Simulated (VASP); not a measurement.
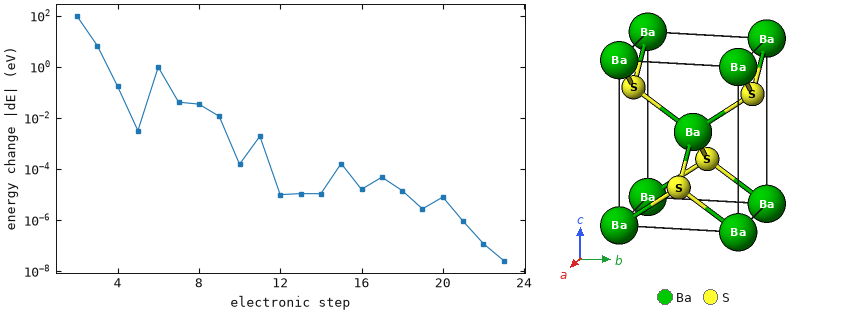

Beside the plot: the structure in its conventional cell.

The plot shows the electronic steps of a calculation: energy change |dE|.

BaS (2 atoms in the cell), run with VASP.

INCAR
```
ENCUT = 520.000000
SIGMA = 0.020000
EDIFF = 1.00e-07
GGA = PE
PREC = Accurate
IBRION = -1
ISIF = 2
ISMEAR = -1
NBANDS = 15
NSW = 0
LASPH = .TRUE.
LCHARG = .FALSE.
LWAVE = .FALSE.
LREAL = .FALSE.
ALGO = Fast
IVDW = 12
NELM = 56
```

KPOINTS
```
KPOINTS created by Atomic Simulation Environment
0
Gamma
6 6 6
0 0 0
```

POSCAR
```
Ba S
 1.0000000000000000
     0.0000000000000000    3.5194117709000001    3.4616934178999998
     3.5194117709000001    0.0000000000000000    3.4616934178999998
     3.5194117709000001    3.5194117709000001    0.0000000000000000
 Ba  S
   1   1
Cartesian
  0.0000000000000000  0.0000000000000000  0.0000000000000000
  1.7597058854500001  1.7597058854500001  1.7308467089499999
```

Question: Was self-consistency reached?

Answer: Converged, in 23 steps. The energy change falls unevenly and jumps up by a factor of two or more 5 times on the way down, most sharply at step 6 (by a factor of about 300). The jump at step 6 comes where the charge density, held fixed for the first 5 steps, starts to be updated.

The VASP run behind this (2 atoms in its input) took 84 s of wall time on one MPI rank of Intel Xeon Platinum 8488C. The command was `mpirun -np 1 vasp_std`. The host was shared with other jobs.
